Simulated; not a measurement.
CH₆ClNOSi₂: nudged elastic band

- system: CH₆ClNOSi₂
- method: RKS BHLYP-D4/def2-SVP

It belongs to a series of runs on one base structure; here: band between the two ends. Figures and captions count atoms from 1; the log counts them from 0 in places.

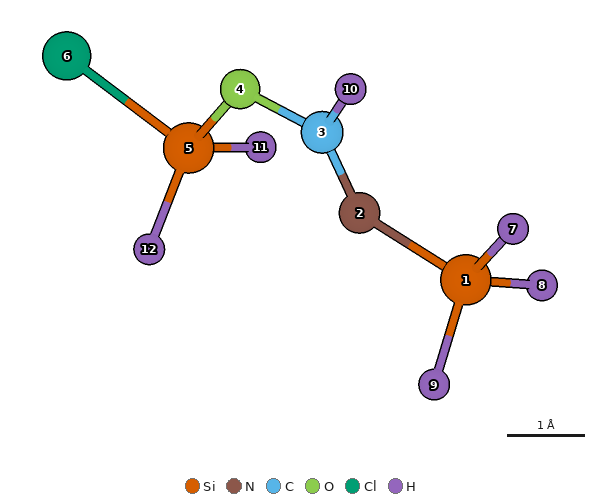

Fig. 1: The structure as given in the input (ball-and-stick view, seen at a tilt; atoms are numbered from 1 in the order of the input).

**Key numbers**

- outcome: converged
- highest image above the start: 1.681 eV
- highest image above the end: 0.011 eV
- hardware: 2 threads of Arm Neoverse V1, 24 GiB of memory available, shared host
- wall time: 8 min (CPU time 16 min)
- peak memory: 0.32 GiB

Whether the highest image is a saddle point, and of what order, was not checked.

**The input**
```yaml
crystal:
  periodic: [false, false, false]
  atoms:
    - { symbol: Si, position_ang: [-0.395558, -2.258336, 0.30589] }
    - { symbol: "N", position_ang: [-0.080168, -0.567766, 0.066258] }
    - { symbol: C, position_ang: [0.665948, -0.037433, -0.789052] }
    - { symbol: O, position_ang: [0.815127, 1.276642, -0.859672] }
    - { symbol: Si, position_ang: [-0.059155, 2.203839, 0.260003] }
    - { symbol: Cl, position_ang: [0.457814, 4.134192, -0.219635] }
    - { symbol: H, position_ang: [0.349619, -3.091019, -0.67621] }
    - { symbol: H, position_ang: [-1.844462, -2.503129, 0.147284] }
    - { symbol: H, position_ang: [0.014668, -2.633687, 1.675373] }
    - { symbol: H, position_ang: [1.259867, -0.557872, -1.550587] }
    - { symbol: H, position_ang: [-1.501088, 2.048544, 0.047692] }
    - { symbol: H, position_ang: [0.394488, 1.930725, 1.626755] }
basis:
  gaussian: { orbitals: def2-SVP }
hamiltonian:
  xc: { name: BHLYP }
  dispersion: d4
neb:
  order_check: false
  images: 4
  f_tol: 0.05
  max_iterations: 60
  climbing: false
  final_atoms:
    - { symbol: Si, position_ang: [-0.12889122, -2.51714345, 0.0382422] }
    - { symbol: "N", position_ang: [-0.07228275, -0.74623357, 0.03301088] }
    - { symbol: C, position_ang: [1.04950411, -0.17662734, -0.39207911] }
    - { symbol: O, position_ang: [1.01394039, 1.14744057, -0.36012024] }
    - { symbol: Si, position_ang: [0.02680871, 2.43341124, 0.00730005] }
    - { symbol: Cl, position_ang: [1.09727009, 4.12385618, -0.40747192] }
    - { symbol: H, position_ang: [0.04137046, -3.04449794, -1.32728078] }
    - { symbol: H, position_ang: [-1.48118415, -2.8478736, 0.54267085] }
    - { symbol: H, position_ang: [0.89471616, -3.06941949, 0.94352422] }
    - { symbol: H, position_ang: [-0.86746348, -0.19213256, 0.35046529] }
    - { symbol: H, position_ang: [-1.18186199, 2.40793649, -0.83426333] }
    - { symbol: H, position_ang: [-0.31482633, 2.42598345, 1.44010087] }
  initial_path:
    images:
      - { positions_ang: [[-0.395558, -2.258336, 0.30589], [-0.080168, -0.567766, 0.066258], [0.665948, -0.037433, -0.789052], [0.815127, 1.276642, -0.859672], [-0.059155, 2.203839, 0.260003], [0.457814, 4.134192, -0.219635], [0.349619, -3.091019, -0.67621], [-1.844462, -2.503129, 0.147284], [0.014668, -2.633687, 1.675373], [1.259867, -0.557872, -1.550587], [-1.501088, 2.048544, 0.047692], [0.394488, 1.930725, 1.626755]] }
      - { positions_ang: [[-0.354889, -2.36664208, 0.22682744], [-0.15491055, -0.63996109, 0.07166108], [0.6971578, -0.12575332, -0.67635285], [0.92527295, 1.1945992, -0.75700965], [-0.02422193, 2.22094302, 0.13779198], [0.65612688, 4.09338273, -0.33886781], [0.09349179, -3.03309763, -0.92859009], [-1.72350924, -2.65917311, 0.39836792], [0.35457519, -2.76735464, 1.340824], [0.81725523, -0.15425585, -0.75585462], [-1.42176736, 2.13249601, -0.24916393], [0.21251824, 2.04951674, 1.56446554]] }
      - { positions_ang: [[-0.31422, -2.47494816, 0.14776487], [-0.2296531, -0.71215617, 0.07706416], [0.7283676, -0.21407365, -0.56365371], [1.0354189, 1.1125564, -0.6543473], [0.01071115, 2.23804704, 0.01558095], [0.85443976, 4.05257347, -0.45810062], [-0.16263542, -2.97517625, -1.18097018], [-1.60255648, -2.81521722, 0.64945183], [0.69448238, -2.90102228, 1.00627501], [0.37464346, 0.24936031, 0.03887775], [-1.34244673, 2.21644803, -0.54601985], [0.03054848, 2.16830848, 1.50217608]] }
      - { positions_ang: [[-0.26088665, -2.52670964, 0.09423531], [-0.22807605, -0.74784968, 0.07041474], [0.80507882, -0.24191252, -0.48425913], [1.07518158, 1.08671612, -0.55443694], [0.02790389, 2.28396149, -0.03495964], [0.98233098, 4.05050631, -0.495668], [-0.22428513, -2.96587204, -1.31118434], [-1.52990091, -2.88416614, 0.7285292], [0.87049202, -2.98816877, 0.85990525], [-0.05082263, 0.32250819, 0.41908821], [-1.27860153, 2.28832652, -0.72241092], [-0.11131438, 2.26736017, 1.46484525]] }
      - { positions_ang: [[-0.19488893, -2.52192655, 0.06623876], [-0.1501794, -0.74704163, 0.05171281], [0.92729146, -0.20926993, -0.43816912], [1.04456098, 1.11707835, -0.45727859], [0.0273563, 2.35868637, -0.01382979], [1.03980053, 4.08718125, -0.45156996], [-0.09145734, -3.00518499, -1.31923256], [-1.50554253, -2.86601987, 0.63560003], [0.88260409, -3.02879413, 0.90171474], [-0.45914306, 0.06518782, 0.38477675], [-1.23023176, 2.34813151, -0.77833713], [-0.21307036, 2.34667181, 1.45247306]] }
      - { positions_ang: [[-0.12889122, -2.51714345, 0.0382422], [-0.07228275, -0.74623357, 0.03301088], [1.04950411, -0.17662734, -0.39207911], [1.01394039, 1.14744057, -0.36012024], [0.02680871, 2.43341124, 0.00730005], [1.09727009, 4.12385618, -0.40747192], [0.04137046, -3.04449794, -1.32728078], [-1.48118415, -2.8478736, 0.54267085], [0.89471616, -3.06941949, 0.94352422], [-0.86746348, -0.19213256, 0.35046529], [-1.18186199, 2.40793649, -0.83426333], [-0.31482633, 2.42598345, 1.44010087]] }
```

Launch command:
```bash
dft run input.yaml --threads 2 --pin off --max-ram 3072MiB --backend cpu --events-out ev --progress --plain --runs-dir out
```

**Output**
```
Engine: dft, aarch64-unknown-linux-gnu
Functional definition: BHLYP
  parameter a = 0.5
  exchange = (1 - a)*b88_x + a*exact_x
  correlation = lyp_c
1312 factors; integrals over basis functions are off by at most 5.9e-4 eV
mean field evaluation 1: about -32933.0809 eV, gradient 4.5e1 eV
mean field evaluation 2: about -32932.2465 eV, gradient 4.9e1 eV
mean field evaluation 4: about -32937.0041 eV, gradient 3.3e0 eV
mean field evaluation 8: about -32937.0724 eV, gradient 1.5e-1 eV
mean field evaluation 16: about -32937.0725 eV, gradient 3.2e-5 eV
mean field -32937.07249985 eV, -1210.4150888198 hartree, gradient 3.2e-5 eV, S^2 0.000000; 0 other end points of the search recorded, 0 dependent functions left out
the calculation of the forces begins
reference -32937.07271264 eV, -1210.4150966396 hartree; 36, 36 occupied and 90, 90 virtual orbitals, 1312 factors
1313 factors; integrals over basis functions are off by at most 1.1e-3 eV
mean field evaluation 32: about -32935.4168 eV, gradient 8.5e-5 eV
mean field -32935.41683122 eV, -1210.3542441200 hartree, gradient 8.5e-5 eV, S^2 0.000000; 0 other end points of the search recorded, 0 dependent functions left out
[... from here on the field's lines of each further geometry are left out, up to the last ...]
NEB iter   1: max|band force component| = 2.549e3 eV/Å  barrier→ = 318.5895 eV  barrier← = 316.9186 eV  Δτ_max = 0.2000 Å  (173 SCF iters)
NEB iter   2: max|band force component| = 2.853e2 eV/Å  barrier→ = 50.7593 eV  barrier← = 49.0883 eV  Δτ_max = 0.1019 Å  (141 SCF iters)
NEB iter   3: max|band force component| = 2.308e2 eV/Å  barrier→ = 40.8876 eV  barrier← = 39.2166 eV  Δτ_max = 0.1011 Å  (132 SCF iters)
NEB iter   4: max|band force component| = 1.250e2 eV/Å  barrier→ = 23.5681 eV  barrier← = 21.8971 eV  Δτ_max = 0.2000 Å  (135 SCF iters)
NEB iter   5: max|band force component| = 7.344e1 eV/Å  barrier→ = 16.2223 eV  barrier← = 14.5513 eV  Δτ_max = 0.2000 Å  (144 SCF iters)
NEB iter   6: max|band force component| = 4.766e1 eV/Å  barrier→ = 11.4142 eV  barrier← = 9.7433 eV  Δτ_max = 0.2000 Å  (143 SCF iters)
NEB iter   7: max|band force component| = 2.944e1 eV/Å  barrier→ = 7.8695 eV  barrier← = 6.1985 eV  Δτ_max = 0.2000 Å  (136 SCF iters)
NEB iter   8: max|band force component| = 1.500e1 eV/Å  barrier→ = 4.2228 eV  barrier← = 2.5518 eV  Δτ_max = 0.1987 Å  (143 SCF iters)
NEB iter   9: max|band force component| = 7.652e0 eV/Å  barrier→ = 3.0849 eV  barrier← = 1.4139 eV  Δτ_max = 0.2000 Å  (135 SCF iters)
NEB iter  10: max|band force component| = 6.399e0 eV/Å  barrier→ = 2.1940 eV  barrier← = 0.5231 eV  Δτ_max = 0.1960 Å  (136 SCF iters)
NEB iter  11: max|band force component| = 5.250e0 eV/Å  barrier→ = 1.7357 eV  barrier← = 0.0647 eV  Δτ_max = 0.1965 Å  (134 SCF iters)
NEB iter  12: max|band force component| = 2.110e0 eV/Å  barrier→ = 1.7195 eV  barrier← = 0.0486 eV  Δτ_max = 0.2000 Å  (129 SCF iters)
NEB iter  13: max|band force component| = 8.059e-1 eV/Å  barrier→ = 1.7065 eV  barrier← = 0.0355 eV  Δτ_max = 0.1992 Å  (130 SCF iters)
NEB iter  14: max|band force component| = 6.594e-1 eV/Å  barrier→ = 1.7050 eV  barrier← = 0.0340 eV  Δτ_max = 0.1579 Å  (131 SCF iters)
NEB iter  15: max|band force component| = 6.266e-1 eV/Å  barrier→ = 1.7039 eV  barrier← = 0.0330 eV  Δτ_max = 0.1637 Å  (131 SCF iters)
NEB iter  16: max|band force component| = 5.104e-1 eV/Å  barrier→ = 1.7024 eV  barrier← = 0.0315 eV  Δτ_max = 0.2000 Å  (130 SCF iters)
NEB iter  17: max|band force component| = 6.689e-1 eV/Å  barrier→ = 1.7008 eV  barrier← = 0.0298 eV  Δτ_max = 0.0995 Å  (130 SCF iters)
NEB iter  18: max|band force component| = 5.847e-1 eV/Å  barrier→ = 1.6994 eV  barrier← = 0.0284 eV  Δτ_max = 0.1002 Å  (131 SCF iters)
NEB iter  19: max|band force component| = 4.065e-1 eV/Å  barrier→ = 1.6979 eV  barrier← = 0.0270 eV  Δτ_max = 0.1001 Å  (131 SCF iters)
NEB iter  20: max|band force component| = 2.524e-1 eV/Å  barrier→ = 1.6952 eV  barrier← = 0.0242 eV  Δτ_max = 0.0822 Å  (131 SCF iters)
NEB iter  21: max|band force component| = 1.734e-1 eV/Å  barrier→ = 1.6923 eV  barrier← = 0.0213 eV  Δτ_max = 0.0781 Å  (134 SCF iters)
NEB iter  22: max|band force component| = 1.959e-1 eV/Å  barrier→ = 1.6895 eV  barrier← = 0.0185 eV  Δτ_max = 0.0390 Å  (133 SCF iters)
NEB iter  23: max|band force component| = 1.668e-1 eV/Å  barrier→ = 1.6883 eV  barrier← = 0.0173 eV  Δτ_max = 0.0390 Å  (132 SCF iters)
NEB iter  24: max|band force component| = 8.692e-2 eV/Å  barrier→ = 1.6866 eV  barrier← = 0.0156 eV  Δτ_max = 0.0390 Å  (132 SCF iters)
NEB iter  25: max|band force component| = 9.528e-2 eV/Å  barrier→ = 1.6846 eV  barrier← = 0.0137 eV  Δτ_max = 0.0195 Å  (132 SCF iters)
NEB iter  26: max|band force component| = 7.942e-2 eV/Å  barrier→ = 1.6837 eV  barrier← = 0.0127 eV  Δτ_max = 0.0195 Å  (120 SCF iters)
NEB iter  27: max|band force component| = 5.980e-2 eV/Å  barrier→ = 1.6826 eV  barrier← = 0.0116 eV  Δτ_max = 0.0195 Å  (128 SCF iters)
the calculation of the forces begins
reference -32935.73814623 eV, -1210.3660522289 hartree; 36, 36 occupied and 90, 90 virtual orbitals, 1313 factors
1313 factors; integrals over basis functions are off by at most 1.2e-3 eV
mean field evaluation 928: about -32935.3620 eV, gradient 4.3e-1 eV
mean field -32935.40652959 eV, -1210.3538655422 hartree, gradient 1.5e-5 eV, S^2 0.000000; 1 other end points of the search recorded, 0 dependent functions left out
the calculation of the forces begins
reference -32935.40674295 eV, -1210.3538733830 hartree; 36, 36 occupied and 90, 90 virtual orbitals, 1313 factors
NEB iter  28: max|band force component| = 4.573e-2 eV/Å  barrier→ = 1.6815 eV  barrier← = 0.0105 eV  Δτ_max = 0.0000 Å  (238 SCF iters)
```

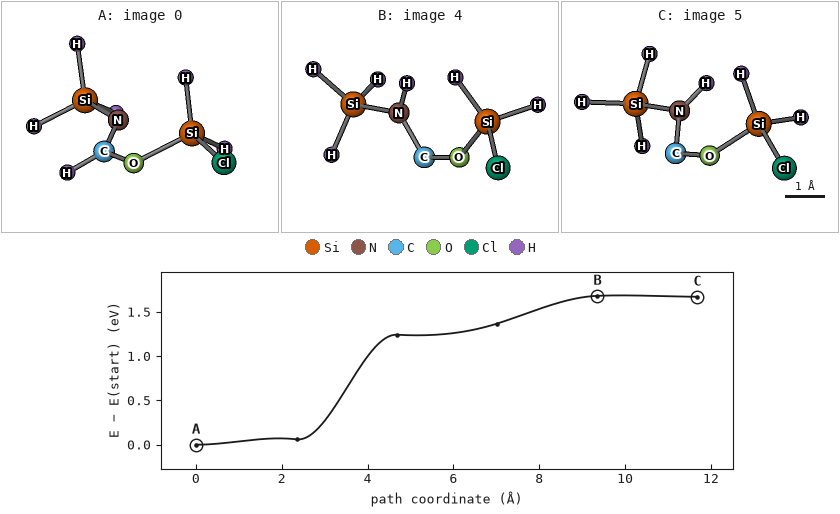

Fig. 2: Images of the last band (counted from 0; ball-and-stick, seen at a tilt) above the energy along the path; the line is a cubic interpolation that uses the forces. The highest image is number 4, 1.682 eV above the start and 0.011 eV above the end; the end lies 1.671 eV above the start. The path is 11.68 Å long. The band converged in 28 iterations.

```
Total energy: -32935.78841472 eV, -1210.3678995616 hartree
Atom 0 at    -0.086692    -2.523600     0.100991 Å, force     0.004401    -0.007555     0.001180 eV/Å
Atom 1 at     0.023996    -0.757364     0.049568 Å, force     0.000170    -0.004859     0.007902 eV/Å
Atom 2 at     0.322764    -0.156828    -1.098424 Å, force    -0.008115     0.010384    -0.034086 eV/Å
Atom 3 at     0.298040     1.169899    -1.010393 Å, force    -0.021231    -0.005327     0.028648 eV/Å
Atom 4 at    -0.027311     2.450779    -0.008765 Å, force     0.003589     0.002039    -0.011775 eV/Å
Atom 5 at     1.379488     3.888234    -0.382949 Å, force     0.009340    -0.006925    -0.003227 eV/Å
Atom 6 at     0.795943    -3.093687    -0.925881 Å, force     0.013578     0.001441     0.005357 eV/Å
Atom 7 at    -1.485686    -2.955089    -0.107123 Å, force    -0.001276    -0.002099    -0.009411 eV/Å
Atom 8 at     0.332312    -2.928027     1.461357 Å, force    -0.005088     0.001471     0.009295 eV/Å
Atom 9 at    -0.182154    -0.207999     0.882676 Å, force     0.009923     0.005406     0.003246 eV/Å
Atom 10 at    -1.358697     2.969088    -0.346225 Å, force    -0.002619     0.017776     0.000850 eV/Å
Atom 11 at     0.065097     2.089295     1.419266 Å, force    -0.002673    -0.011752     0.002021 eV/Å
Dipole moment:    -0.340887    -0.141697     0.665381 e Å
this run last wrote the band of iteration 28 to [file]
```

**The last band as extended XYZ (Å, eV, eV/Å)**
```
12
Properties=species:S:1:pos:R:3:forces:R:3 image=0 energy=-32937.46970
Si   -0.3956   -2.2583    0.3059   -0.0046  -0.0063  -0.0084
N    -0.0802   -0.5678    0.0663    0.0082   0.0072  -0.0012
C     0.6659   -0.0374   -0.7891   -0.0083   0.0012  -0.0003
O     0.8151    1.2766   -0.8597   -0.0054  -0.0002   0.0036
Si   -0.0592    2.2038    0.2600    0.0026  -0.0087  -0.0107
Cl    0.4578    4.1342   -0.2196    0.0019   0.0006   0.0037
H     0.3496   -3.0910   -0.6762    0.0022   0.0028   0.0078
H    -1.8445   -2.5031    0.1473    0.0006   0.0014   0.0030
H     0.0147   -2.6337    1.6754    0.0008  -0.0009  -0.0043
H     1.2599   -0.5579   -1.5506    0.0007   0.0013   0.0061
H    -1.5011    2.0485    0.0477    0.0016  -0.0004   0.0023
H     0.3945    1.9307    1.6268   -0.0003   0.0021  -0.0016
12
Properties=species:S:1:pos:R:3:forces:R:3 image=1 energy=-32937.40928
Si   -0.4763   -2.2116    0.2335    0.0048  -0.0085  -0.0073
N    -0.0473   -0.5416    0.0109    0.0654  -0.0130  -0.0196
C     0.9760   -0.0303   -0.5032   -0.0688  -0.0352   0.0493
O     1.1091    1.2838   -0.5741   -0.0211   0.0149   0.0118
Si   -0.1815    2.1505    0.1189    0.0023   0.0285  -0.0143
Cl    0.3655    4.1123   -0.1788    0.0031  -0.0166   0.0053
H    -0.7811   -2.8408   -1.0730    0.0013  -0.0153  -0.0109
H    -1.6772   -2.2865    1.0879    0.0125   0.0330   0.0106
H     0.6265   -2.9593    0.8862    0.0098  -0.0205  -0.0144
H     1.8394   -0.5560   -0.9290   -0.0094   0.0010   0.0022
H    -1.4314    1.9159   -0.6080    0.0038   0.0187  -0.0093
H    -0.2447    1.9084    1.5629   -0.0035   0.0129  -0.0034
12
Properties=species:S:1:pos:R:3:forces:R:3 image=2 energy=-32936.22742
Si   -0.1833   -2.5676    0.1150   -0.0013  -0.0019  -0.0042
N     0.5765   -0.9826   -0.0738    0.0259   0.0047  -0.0025
C    -0.1100    0.1400    0.0389   -0.0219   0.0023  -0.0084
O     0.6797    1.1925   -0.1620   -0.0203  -0.0063   0.0076
Si   -0.2720    2.5809   -0.0241    0.0085   0.0146  -0.0081
Cl    1.0398    4.1475   -0.2646    0.0080  -0.0002  -0.0093
H    -0.4007   -3.1915   -1.2083   -0.0085   0.0051   0.0010
H    -1.4568   -2.3823    0.8275    0.0123  -0.0041  -0.0090
H     0.7514   -3.4148    0.8863    0.0063  -0.0046   0.0017
H     1.5655   -0.8851   -0.3024   -0.0054  -0.0096   0.0230
H    -1.2527    2.6299   -1.1140   -0.0054   0.0060   0.0173
H    -0.8601    2.6780    1.3154    0.0018  -0.0060  -0.0091
12
Properties=species:S:1:pos:R:3:forces:R:3 image=3 energy=-32936.10089
Si   -0.1526   -2.6684   -0.0518   -0.0125  -0.0230  -0.0253
N     0.3057   -0.9833    0.1853    0.0578   0.0209   0.0450
C    -0.1850    0.0408   -0.4950   -0.0758  -0.0029   0.0410
O     0.4020    1.1451   -0.0202    0.0669  -0.0200   0.1303
Si   -0.1396    2.7109   -0.0194   -0.0278   0.0520  -0.0164
Cl    1.2701    3.8938   -0.9258    0.0005  -0.0054  -0.0457
H     0.5300   -3.2466   -1.2258   -0.0161  -0.0155  -0.0257
H    -1.6140   -2.7925   -0.1870   -0.0114   0.0147  -0.0216
H     0.3180   -3.3442    1.1771   -0.0127  -0.0422  -0.0265
H     0.9725   -0.7373    0.9151    0.0882  -0.0789  -0.0133
H    -1.4251    2.8369   -0.7156   -0.0056  -0.0140  -0.0426
H    -0.2049    3.0895    1.3972   -0.0517   0.1145   0.0008
12
Properties=species:S:1:pos:R:3:forces:R:3 image=4 energy=-32935.78820
Si   -0.0867   -2.5236    0.1010    0.0044  -0.0076   0.0012
N     0.0240   -0.7574    0.0496    0.0002  -0.0049   0.0079
C     0.3228   -0.1568   -1.0984   -0.0081   0.0104  -0.0341
O     0.2980    1.1699   -1.0104   -0.0212  -0.0053   0.0286
Si   -0.0273    2.4508   -0.0088    0.0036   0.0020  -0.0118
Cl    1.3795    3.8882   -0.3829    0.0093  -0.0069  -0.0032
H     0.7959   -3.0937   -0.9259    0.0136   0.0014   0.0054
H    -1.4857   -2.9551   -0.1071   -0.0013  -0.0021  -0.0094
H     0.3323   -2.9280    1.4614   -0.0051   0.0015   0.0093
H    -0.1822   -0.2080    0.8827    0.0099   0.0054   0.0032
H    -1.3587    2.9691   -0.3462   -0.0026   0.0178   0.0008
H     0.0651    2.0893    1.4193   -0.0027  -0.0118   0.0020
12
Properties=species:S:1:pos:R:3:forces:R:3 image=5 energy=-32935.79873
Si   -0.1289   -2.5171    0.0382   -0.0035  -0.0029  -0.0119
N    -0.0723   -0.7462    0.0330   -0.0070   0.0066   0.0104
C     1.0495   -0.1766   -0.3921    0.0181  -0.0045  -0.0019
O     1.0139    1.1474   -0.3601   -0.0057  -0.0032  -0.0045
Si    0.0268    2.4334    0.0073   -0.0017   0.0081   0.0152
Cl    1.0973    4.1239   -0.4075   -0.0010  -0.0040  -0.0074
H     0.0414   -3.0445   -1.3273    0.0020  -0.0016   0.0008
H    -1.4812   -2.8479    0.5427    0.0006  -0.0021   0.0031
H     0.8947   -3.0694    0.9435    0.0004   0.0040   0.0004
H    -0.8675   -0.1921    0.3505   -0.0039   0.0012  -0.0001
H    -1.1819    2.4079   -0.8343    0.0032   0.0029  -0.0035
H    -0.3148    2.4260    1.4401   -0.0016  -0.0044  -0.0007
```
